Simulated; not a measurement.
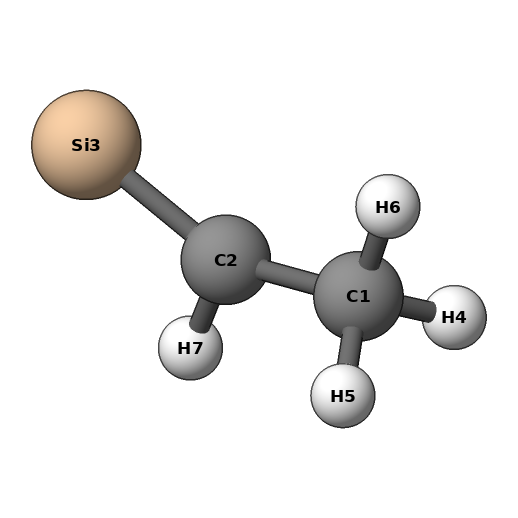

The questions are on Mulliken charges. The geometry was computed by an optimisation with PBE-D4/def2-SVP. No frequency run is at hand to confirm it as a minimum. Level of theory: RKS PBE-D4/def2-SVP.

List the Mulliken charges.

```csv
atom,value (e)
C1,0.02
C2,−0.32
Si3,0.10
H4,0.04
H5,0.04
H6,0.04
H7,0.06
```

Mulliken values depend strongly on the basis set and can even reverse the polarity of a bond.

The run behind this (7 atoms in its input) took 11 s on 2 threads of Arm Neoverse V1. The host was shared, and the program was a development build.
